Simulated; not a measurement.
Geometry relaxation, with input and output: AuBF4 (part 1 of 3)

AuBF4 (C2/m, 6 atoms in the cell), computed with DFT, PBEsol, plane waves, PAW, no spin polarisation.

The structure was built on a prototype by a generator; it need not be a known phase.

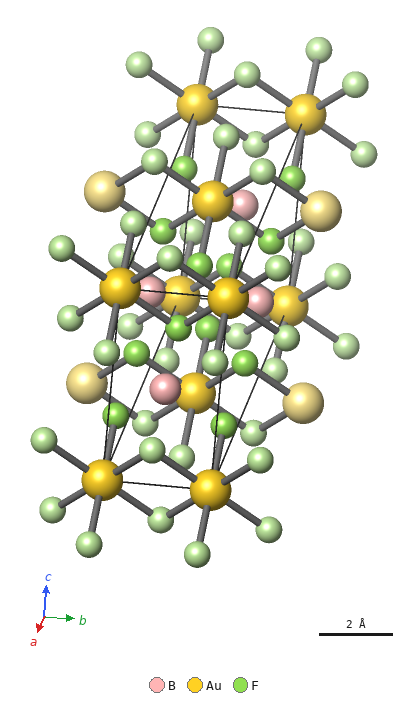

*The input geometry (ball-and-stick view of the cell 2 times as large as that of the calculation, set on its symmetry axes, seen at an oblique angle; neighbours outside the cell are drawn fainter). An atom can appear more than once, as a periodic image.*

### Summary

- outcome: converged
- space group (tolerance 0.01 Å): C2/m (12)
- electrons treated: 50
- free energy: −16360.1635 eV
- Fermi energy: 5.040 eV
- pressure: 0.01 GPa
- final volume: 90.42 Å³
- largest force (length of the vector) at the end: 0.002 eV/Å
- final cell: a = 5.913 Å, b = 5.913 Å, c = 6.386 Å, α = 121.81°, β = 121.81°, γ = 28.86°
- hardware: 2 threads of Arm Neoverse V2, 24 GiB of memory available, shared host
- wall time: 2.8 min (CPU time 5.6 min)
- peak memory: 0.5 GiB

Spin–orbit coupling is left out, which matters for Au.

### The input
```yaml
crystal:
  lattice:
    - [5.52180312, -1.51814105, 0.0]
    - [5.52180312, 1.51814105, 0.0]
    - [-2.53887514, 0.0, 4.66058461]
  atoms:
    - { symbol: B, position: [0.5, 0.5, 0.5] }
    - { symbol: Au, position: [0.0, 0.0, 0.0] }
    - { symbol: F, position: [0.62490055, 0.62490055, 0.30127093] }
    - { symbol: F, position: [0.12200605, 0.12200605, 0.7810905] }
    - { symbol: F, position: [0.37509945, 0.37509945, 0.69872907] }
    - { symbol: F, position: [0.87799395, 0.87799395, 0.2189095] }
kpoints:
  mp_grid: { grid: [8, 8, 4] }
hamiltonian:
  xc: pbesol
scf:
  occupations: { method: fermi_dirac, width: 0.03 }
relax:
  f_tol: 0.01
  cell: {}
  max_steps: 120
```

Launched with:
```bash
dft run input.yaml --threads 2 --pin off --max-ram 2211MiB --backend cpu --events-out ev --progress --plain --runs-dir out
```

### Output
```
Engine: dft, aarch64-unknown-linux-gnu
Pseudopotentials: kind: paw
Pseudopotential: B, paw, valence charge 3, recommended cutoff 420 eV (normal), B.paw
Pseudopotential: Au, paw, valence charge 19, recommended cutoff 420 eV (normal), Au.paw
Pseudopotential: F, paw, valence charge 7, recommended cutoff 420 eV (normal), F.paw
Functional definition: PBEsol
  exchange = pbesol_x
  correlation = pbesol_c
Crystal: 6 atoms, lattice volume = 78.138 Å³
Basis set: ecut = 420 eV, 1525 PW (Γ), exchange–correlation on 80×80×72 points (8 copies of the dense FFT grid, shifted against one another)
Bands: 31, of which v1, the nominal top of the filled ones, is band 25 counted from 1 (24 counted from 0)
Symmetry: 4 space group operations
Space group: C2/m (ITA 12), of the structure as read, at distance tolerance 4.3e-5 Å
k-points: 78 of 256
Non-local potential: B, projectors of the file, l = 0: 2, l = 1: 2, l = 2: 1
Non-local potential: Au, projectors of the file, l = 0: 3, l = 1: 2, l = 2: 2, l = 3: 1
Non-local potential: F, projectors of the file, l = 0: 2, l = 1: 2, l = 2: 1
PAW form: soft (Blöchl's): semilocal exchange-correlation on the pseudo side does not see the compensation charge
PAW frozen core: B, regenerated for the run's functional, and the local potential with it (the file was generated under x = pbe(κ = 0.804, μ = 0.2195149727645171), c = pbe(β = 0.06672455060314922))
PAW frozen core: Au, regenerated for the run's functional, and the local potential with it (the file was generated under x = pbe(κ = 0.804, μ = 0.2195149727645171), c = pbe(β = 0.06672455060314922))
PAW frozen core: F, regenerated for the run's functional, and the local potential with it (the file was generated under x = pbe(κ = 0.804, μ = 0.2195149727645171), c = pbe(β = 0.06672455060314922))
PAW one-centre angular grid: B, 110 points (default); XC on 64 Gauss nodes
PAW one-centre angular grid: Au, 590 points (default); XC on 64 Gauss nodes
PAW one-centre angular grid: F, 110 points (default); XC on 64 Gauss nodes
Initial density: superposition of atomic densities (neutral atoms: chi_scale 0, normalization atom), corrected by the library's trained network
Initial wavefunctions: pseudopotential atomic-orbital guess
Functional: x = pbesol(κ = 0.804, μ = 0.12345679012345678), c = pbesol(β = 0.046)
SCF iter   1: F=—  HF=-16351.853994 eV  |F-HF|=—  |Δ(HF+E_count)|=         —  Δρ=3.71e-2  dr2=1.78e0  ethr=1.77e-3  ⟨swp⟩=5.8  Hψ=9699  notcnv=0  defer=11
preconditioner: auto → LDOS  [metal: Δε(μ)=0.019 eV  Ē_g=12.254 eV  σ=0.030 eV  W_gap=0.16  n_scr=20 (ndim 8)  ℏωp=27.2 eV  f_vac=0.167  D(μ)=8.96/eV (n_scr^D=120)  β→1.0]
SCF iter   2: F=—  HF=-16351.717326 eV  |F-HF|=—  |Δ(HF+E_count)|=   1.37e-1  Δρ=2.41e-2  dr2=1.64e-1  ethr=1.77e-3  ⟨swp⟩=2.0  Hψ=3395  notcnv=0  defer=78
SCF iter   3: F=—  HF=-16351.728440 eV  |F-HF|=—  |Δ(HF+E_count)|=   1.11e-2  Δρ=2.70e-2  dr2=2.67e-1  ethr=3.27e-4  ⟨swp⟩=2.0  Hψ=4602  notcnv=0  defer=78
SCF iter   4: F=—  HF=-16351.700164 eV  |F-HF|=—  |Δ(HF+E_count)|=   2.83e-2  Δρ=1.31e-2  dr2=8.20e-2  ethr=3.27e-4  ⟨swp⟩=2.0  Hψ=2638  notcnv=0  defer=78
SCF iter   5: F=—  HF=-16351.694103 eV  |F-HF|=—  |Δ(HF+E_count)|=   6.06e-3  Δρ=5.12e-3  dr2=2.25e-2  ethr=1.64e-4  ⟨swp⟩=1.6  Hψ=2944  notcnv=0  defer=78
SCF iter   6: F=—  HF=-16351.692297 eV  |F-HF|=—  |Δ(HF+E_count)|=   1.81e-3  Δρ=3.27e-3  dr2=9.00e-3  ethr=4.51e-5  ⟨swp⟩=1.0  Hψ=2430  notcnv=0  defer=78
SCF iter   7: F=—  HF=-16351.691000 eV  |F-HF|=—  |Δ(HF+E_count)|=   1.30e-3  Δρ=1.60e-3  dr2=2.07e-3  ethr=1.80e-5  ⟨swp⟩=2.0  Hψ=2569  notcnv=0  defer=78
SCF iter   8: F=—  HF=-16351.690897 eV  |F-HF|=—  |Δ(HF+E_count)|=   1.03e-4  Δρ=1.30e-3  dr2=1.20e-3  ethr=4.14e-6  ⟨swp⟩=1.0  Hψ=2340  notcnv=0  defer=78
SCF iter   9: F=—  HF=-16351.690850 eV  |F-HF|=—  |Δ(HF+E_count)|=   4.67e-5  Δρ=9.31e-4  dr2=5.98e-4  ethr=2.41e-6  ⟨swp⟩=1.0  Hψ=2340  notcnv=0  defer=78
SCF iter  10: F=—  HF=-16351.690796 eV  |F-HF|=—  |Δ(HF+E_count)|=   5.47e-5  Δρ=1.89e-4  dr2=2.62e-5  ethr=1.20e-6  ⟨swp⟩=1.0  Hψ=2340  notcnv=0  defer=78
SCF iter  11: F=—  HF=-16351.690811 eV  |F-HF|=—  |Δ(HF+E_count)|=   1.55e-5  Δρ=2.91e-5  dr2=4.25e-7  ethr=5.23e-8  ⟨swp⟩=2.0  Hψ=2893  notcnv=0  defer=78
SCF iter  12: F=—  HF=-16351.690812 eV  |F-HF|=—  |Δ(HF+E_count)|=   3.04e-7  Δρ=1.72e-5  dr2=1.48e-7  ethr=2.00e-10  ⟨swp⟩=4.4  Hψ=8439  notcnv=0
SCF iter  13: F=-16351.690812 eV  HF=-16351.690812 eV  |F-HF|=1.81e-9  |Δ(HF+E_count)|=   3.02e-9  Δρ=2.44e-6  dr2=3.05e-9  ethr=2.00e-10  ⟨swp⟩=3.9  Hψ=7052  notcnv=0
SCF 1 converged in 13 iterations: F = -16351.690812 eV  dr2 = 3.05e-9
  greatest PAW one-centre occupation: 1.001 electrons in one spin orbital (limit 2), on the Au atom at site 1 (counted from 0), in its partial waves of l = 0
relax step   1: F+E_penalty+E_count = -16351.69081160 eV  Δ(F+E_penalty+E_count) = +0.000e0 eV  max|allowed force component| = 2.078e0 eV/Å  Δτ_max = 0.0000 Å  P = +2.591 GPa  Ω = 78.138 Å³  (13 SCF iters, dr2 threshold 1.00e-7 eV, accepted)
Crystal: 6 atoms, lattice volume = 79.993 Å³
Basis set: ecut = 420 eV, 1547 PW (Γ), exchange–correlation on 80×80×72 points (8 copies of the dense FFT grid, shifted against one another)
Initial density: handed on by an earlier stage of this run
Initial wavefunctions: those handed on with the density
SCF iter   1: F=—  HF=-16354.233098 eV  |F-HF|=—  |Δ(HF+E_count)|=         —  Δρ=5.92e-2  dr2=3.38e0  ethr=3.10e-3  ⟨swp⟩=4.8  Hψ=8617  notcnv=0
preconditioner: auto → Resta (q_TF=auto, 2.523 Å⁻¹)  ε∞=5.6  [insulator: Δε(μ)=0.281 eV  Ē_g=12.536 eV  σ=0.030 eV  W_gap=0.95  n_scr=20 (ndim 8)  ℏωp=26.9 eV  f_vac=0.186  D(μ)=0.02/eV (n_scr^D=0)  ε∞_Penn≈5.6]
SCF iter   2: F=—  HF=-16353.496135 eV  |F-HF|=—  |Δ(HF+E_count)|=   7.37e-1  Δρ=2.90e-2  dr2=4.25e-1  ethr=3.10e-3  ⟨swp⟩=2.0  Hψ=3828  notcnv=0  defer=78
preconditioner: auto → LDOS  [metal: Δε(μ)=0.003 eV  Ē_g=12.202 eV  σ=0.030 eV  W_gap=0.03  n_scr=20 (ndim 8)  ℏωp=26.9 eV  f_vac=0.187  D(μ)=9.28/eV (n_scr^D=130)  β→1.0]
SCF iter   3: F=—  HF=-16353.436333 eV  |F-HF|=—  |Δ(HF+E_count)|=   5.98e-2  Δρ=1.37e-2  dr2=7.73e-2  ethr=8.50e-4  ⟨swp⟩=3.0  Hψ=5382  notcnv=0  defer=78
SCF iter   4: F=—  HF=-16353.428094 eV  |F-HF|=—  |Δ(HF+E_count)|=   8.24e-3  Δρ=6.29e-3  dr2=2.00e-2  ethr=1.55e-4  ⟨swp⟩=2.0  Hψ=2608  notcnv=0  defer=78
SCF iter   5: F=—  HF=-16353.426342 eV  |F-HF|=—  |Δ(HF+E_count)|=   1.75e-3  Δρ=2.63e-3  dr2=4.66e-3  ethr=4.00e-5  ⟨swp⟩=1.0  Hψ=2340  notcnv=0  defer=78
SCF iter   6: F=—  HF=-16353.425852 eV  |F-HF|=—  |Δ(HF+E_count)|=   4.90e-4  Δρ=1.22e-3  dr2=1.19e-3  ethr=9.31e-6  ⟨swp⟩=1.0  Hψ=2340  notcnv=0  defer=78
SCF iter   7: F=—  HF=-16353.425673 eV  |F-HF|=—  |Δ(HF+E_count)|=   1.79e-4  Δρ=6.66e-4  dr2=3.84e-4  ethr=2.39e-6  ⟨swp⟩=1.0  Hψ=2340  notcnv=0  defer=78
SCF iter   8: F=—  HF=-16353.425649 eV  |F-HF|=—  |Δ(HF+E_count)|=   2.43e-5  Δρ=4.97e-4  dr2=2.36e-4  ethr=7.68e-7  ⟨swp⟩=1.9  Hψ=2443  notcnv=0  defer=78
SCF iter   9: F=—  HF=-16353.425636 eV  |F-HF|=—  |Δ(HF+E_count)|=   1.33e-5  Δρ=2.90e-4  dr2=9.01e-5  ethr=4.73e-7  ⟨swp⟩=1.0  Hψ=2493  notcnv=0  defer=78
SCF iter  10: F=—  HF=-16353.425628 eV  |F-HF|=—  |Δ(HF+E_count)|=   8.06e-6  Δρ=1.26e-4  dr2=1.74e-5  ethr=1.80e-7  ⟨swp⟩=1.0  Hψ=2421  notcnv=0  defer=78
SCF iter  11: F=-16353.425625 eV  HF=-16353.425626 eV  |F-HF|=4.36e-7  |Δ(HF+E_count)|=   1.90e-6  Δρ=2.29e-5  dr2=5.18e-7  ethr=1.20e-9  ⟨swp⟩=3.6  Hψ=8608  notcnv=0
SCF 2 converged in 11 iterations: F = -16353.425625 eV  dr2 = 5.18e-7
relax step   2: F+E_penalty+E_count = -16353.42562533 eV  Δ(F+E_penalty+E_count) = -1.735e0 eV  max|allowed force component| = 2.299e0 eV/Å  Δτ_max = 0.1949 Å  P = -4.829 GPa  Ω = 79.993 Å³  energy of the carried Pulay correction = -7.968e-3 eV  (11 SCF iters, dr2 threshold 6.00e-7 eV, accepted)
[... from here on the SCF iterations and repeated set-up lines of each step are left out, up to the last step ...]
SCF 3 converged in 9 iterations: F = -16355.783543 eV  dr2 = 2.42e-7
relax step   3: F+E_penalty+E_count = -16355.78354282 eV  Δ(F+E_penalty+E_count) = -2.358e0 eV  max|allowed force component| = 3.421e0 eV/Å  Δτ_max = 0.1949 Å  P = -9.497 GPa  Ω = 79.573 Å³  energy of the carried Pulay correction = -6.180e-3 eV  (9 SCF iters, dr2 threshold 6.00e-7 eV, accepted)
SCF 4 converged in 8 iterations: F = -16357.854525 eV  dr2 = 5.88e-7
relax step   4: F+E_penalty+E_count = -16357.85452510 eV  Δ(F+E_penalty+E_count) = -2.071e0 eV  max|allowed force component| = 3.065e0 eV/Å  Δτ_max = 0.1757 Å  P = -9.732 GPa  Ω = 78.017 Å³  energy of the carried Pulay correction = +5.260e-4 eV  (8 SCF iters, dr2 threshold 6.00e-7 eV, accepted)
SCF 5 converged in 8 iterations: F = -16359.052996 eV  dr2 = 2.47e-7
relax step   5: F+E_penalty+E_count = -16359.05299555 eV  Δ(F+E_penalty+E_count) = -1.198e0 eV  max|allowed force component| = 1.252e0 eV/Å  Δτ_max = 0.1949 Å  P = +3.741 GPa  Ω = 74.389 Å³  energy of the carried Pulay correction = +1.670e-2 eV  (8 SCF iters, dr2 threshold 6.00e-7 eV, accepted)
SCF 6 converged in 8 iterations: F = -16359.367855 eV  dr2 = 7.33e-8
relax step   6: F+E_penalty+E_count = -16359.36785527 eV  Δ(F+E_penalty+E_count) = -3.149e-1 eV  max|allowed force component| = 7.405e-1 eV/Å  Δτ_max = 0.1253 Å  P = +0.882 GPa  Ω = 75.485 Å³  energy of the carried Pulay correction = +1.173e-2 eV  (8 SCF iters, dr2 threshold 6.00e-7 eV, accepted)
SCF 7 converged in 8 iterations: F = -16359.767549 eV  dr2 = 9.05e-8
relax step   7: F+E_penalty+E_count = -16359.76754879 eV  Δ(F+E_penalty+E_count) = -3.997e-1 eV  max|allowed force component| = 6.049e-1 eV/Å  Δτ_max = 0.1951 Å  P = -0.958 GPa  Ω = 75.912 Å³  energy of the carried Pulay correction = +9.819e-3 eV  (8 SCF iters, dr2 threshold 6.00e-7 eV, accepted)
SCF 8 converged in 7 iterations: F = -16359.616599 eV  dr2 = 4.80e-7
relax step   8: F+E_penalty+E_count = -16359.61659914 eV  Δ(F+E_penalty+E_count) = +1.509e-1 eV  max|allowed force component| = 1.661e0 eV/Å  Δτ_max = 0.1954 Å  P = +8.798 GPa  Ω = 77.548 Å³  energy of the carried Pulay correction = +2.577e-3 eV  (7 SCF iters, dr2 threshold 6.00e-7 eV, rejected (line search))
SCF 9 converged in 11 iterations: F = -16359.872452 eV  dr2 = 4.76e-11
relax step   9: F+E_penalty+E_count = -16359.87245242 eV  Δ(F+E_penalty+E_count) = -1.049e-1 eV  max|allowed force component| = 3.805e-1 eV/Å  Δτ_max = 0.0548 Å  P = +0.260 GPa  Ω = 77.554 Å³  energy of the carried Pulay correction = +2.548e-3 eV  (11 SCF iters, accepted)
SCF 10 converged in 8 iterations: F = -16359.941290 eV  dr2 = 4.60e-8
relax step  10: F+E_penalty+E_count = -16359.94128991 eV  Δ(F+E_penalty+E_count) = -6.884e-2 eV  max|allowed force component| = 1.580e-1 eV/Å  Δτ_max = 0.0797 Å  P = +0.339 GPa  Ω = 78.425 Å³  energy of the carried Pulay correction = -1.245e-3 eV  (8 SCF iters, dr2 threshold 6.00e-7 eV, accepted)
SCF 11 converged in 8 iterations: F = -16359.961544 eV  dr2 = 8.59e-8
relax step  11: F+E_penalty+E_count = -16359.96154361 eV  Δ(F+E_penalty+E_count) = -2.025e-2 eV  max|allowed force component| = 2.133e-1 eV/Å  Δτ_max = 0.1136 Å  P = +0.049 GPa  Ω = 80.530 Å³  energy of the carried Pulay correction = -1.024e-2 eV  (8 SCF iters, dr2 threshold 6.00e-7 eV, accepted)
SCF 12 converged in 6 iterations: F = -16359.966015 eV  dr2 = 7.02e-8
relax step  12: F+E_penalty+E_count = -16359.96601512 eV  Δ(F+E_penalty+E_count) = -4.472e-3 eV  max|allowed force component| = 6.244e-2 eV/Å  Δτ_max = 0.0190 Å  P = +0.204 GPa  Ω = 80.509 Å³  energy of the carried Pulay correction = -1.015e-2 eV  (6 SCF iters, dr2 threshold 6.00e-7 eV, accepted)
SCF 13 converged in 6 iterations: F = -16359.964610 eV  dr2 = 1.53e-7
relax step  13: F+E_penalty+E_count = -16359.96460986 eV  Δ(F+E_penalty+E_count) = +1.405e-3 eV  max|allowed force component| = 7.294e-2 eV/Å  Δτ_max = 0.0123 Å  P = -0.258 GPa  Ω = 80.988 Å³  energy of the carried Pulay correction = -1.217e-2 eV  (6 SCF iters, dr2 threshold 4.82e-7 eV, accepted)
SCF 14 converged in 5 iterations: F = -16359.963973 eV  dr2 = 1.74e-7
relax step  14: F+E_penalty+E_count = -16359.96397290 eV  Δ(F+E_penalty+E_count) = +6.370e-4 eV  max|allowed force component| = 1.897e-2 eV/Å  Δτ_max = 0.0054 Å  P = -0.036 GPa  Ω = 81.210 Å³  energy of the carried Pulay correction = -1.310e-2 eV  (5 SCF iters, dr2 threshold 6.00e-7 eV, accepted)
SCF 15 converged in 5 iterations: F = -16359.963587 eV  dr2 = 3.06e-8
relax step  15: F+E_penalty+E_count = -16359.96358687 eV  Δ(F+E_penalty+E_count) = +3.860e-4 eV  max|allowed force component| = 4.398e-3 eV/Å  Δτ_max = 0.0020 Å  P = +0.014 GPa  Ω = 81.309 Å³  energy of the carried Pulay correction = -1.351e-2 eV  (5 SCF iters, dr2 threshold 3.37e-8 eV, accepted)
SCF 16 converged in 9 iterations: F = -16360.090407 eV  dr2 = 1.58e-11
relax step  16: F+E_penalty+E_count = -16360.09040731 eV  Δ(F+E_penalty+E_count) = -1.268e-1 eV  max|allowed force component| = 1.370e-2 eV/Å  Δτ_max = 0.0000 Å  P = +2.038 GPa  Ω = 81.309 Å³  stress off target by 5.28e0 GPa  SCF on the basis re-selected at this cell (its energy is not comparable with the rows above)  (9 SCF iters)
SCF 17 converged in 8 iterations: F = -16360.135859 eV  dr2 = 1.97e-8
relax step  17: F+E_penalty+E_count = -16360.13585869 eV  Δ(F+E_penalty+E_count) = -4.545e-2 eV  max|allowed force component| = 7.992e-2 eV/Å  Δτ_max = 0.0796 Å  P = +0.494 GPa  Ω = 83.019 Å³  energy of the carried Pulay correction = -6.972e-3 eV  (8 SCF iters, dr2 threshold 6.00e-7 eV, accepted)
SCF 18 converged in 7 iterations: F = -16360.127949 eV  dr2 = 5.19e-7
relax step  18: F+E_penalty+E_count = -16360.12794878 eV  Δ(F+E_penalty+E_count) = +7.910e-3 eV  max|allowed force component| = 8.186e-2 eV/Å  Δτ_max = 0.0599 Å  P = +0.002 GPa  Ω = 85.989 Å³  energy of the carried Pulay correction = -2.379e-2 eV  (7 SCF iters, dr2 threshold 6.00e-7 eV, accepted)
SCF 19 converged in 6 iterations: F = -16360.120436 eV  dr2 = 2.56e-7
relax step  19: F+E_penalty+E_count = -16360.12043611 eV  Δ(F+E_penalty+E_count) = +7.513e-3 eV  max|allowed force component| = 2.221e-2 eV/Å  Δτ_max = 0.0187 Å  P = -0.040 GPa  Ω = 87.187 Å³  energy of the carried Pulay correction = -3.223e-2 eV  (6 SCF iters, dr2 threshold 4.19e-7 eV, accepted)
SCF 20 converged in 5 iterations: F = -16360.121272 eV  dr2 = 5.88e-9
```
